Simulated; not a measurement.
# Gate voltage at the highest density: 1T-CoBrI monolayer

A layer charged from one gate needs a voltage that grows with the carrier density; the slope is e over the total capacitance.

Set-up. Plane waves with PAW datasets (the program's set soft_2), LDA; isolated slab, charged sheet 5 Å from the outer atoms behind model barriers, atoms held, Fermi-Dirac smearing of 0.02585 eV. The voltage is that of the gate against the layer's Fermi level, from the uncharged case, which has no gap over 0.05 eV.

| run | added electrons (10¹³ per cm²) | gate voltage (V) |
| --- | --- | --- |
| run 1 | −1.00 | −0.73 |
| run 2 | −2.00 | −1.46 |
| run 3 | −4.00 | −2.94 |
| run 4 | −7.00 | −5.18 |
| run 5 | −11.00 | ? |

**Question.** What value belongs in the row marked “?”, and how far can the other rows tell?

A least-squares line through the 4 rows shown has slope 0.7421 and intercept 0.0199; no row lies more than 0.01 V off it. The capacitance is 1.602/0.7421 = 2.16 µF/cm², against 1.77 µF/cm² for plates 5 Å apart in vacuum; it is the larger, as where the added charge has its centre outside the outer atoms (not examined here). At −11.00 it gives 0.7421 × (−11.00) + 0.0199 = −8.14 V, beyond the rows fitted. Rounding and scatter of the rows alone allow about ±0.021 V there.

The run itself gives −8.19 V: a miss of −0.05 V, or 0.6 % of the value. The capacitance falls a little towards the highest density.

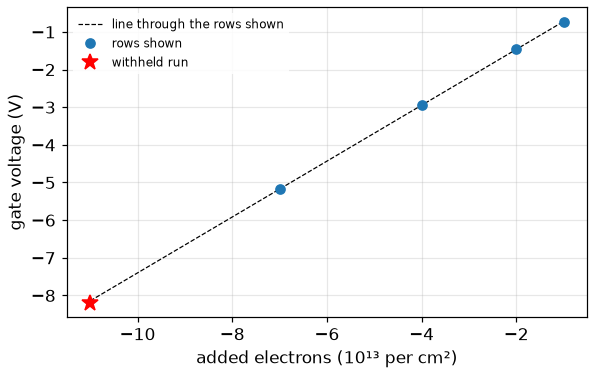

The fit and the withheld run.

**Limits.** The gates are model sheets, not atoms, and low densities sample few k-points. Spin-orbit coupling is left out, which changes the bands of elements this heavy.

Measured cost of this study's runs, whether or not they are used above (LDA, spin-polarised, CoIBr, 3 atoms, cutoff 420 eV), all on 8 threads of Intel Xeon 6975P-C (Granite Rapids), shared host:

| run | charge | k-mesh | wall time |
| --- | --- | --- | --- |
| cell relaxation | 0 | 12×12×1 | 39 s |
| SCF, bands and DOS | 0 | 48×48×1 | 2.2 min |
| SCF | +0.011398 | 48×48×1 | 2 min |
| SCF | +0.022797 | 48×48×1 | 2.2 min |
| SCF | +0.045593 | 48×48×1 | 2.1 min |
| SCF | +0.079788 | 48×48×1 | 2.2 min |
| SCF | +0.125382 | 48×48×1 | 2.1 min |
| SCF, bands and DOS | -0.022797 | 48×48×1 | 2.2 min |
| SCF, bands and DOS | -0.06839 | 48×48×1 | 2 min |
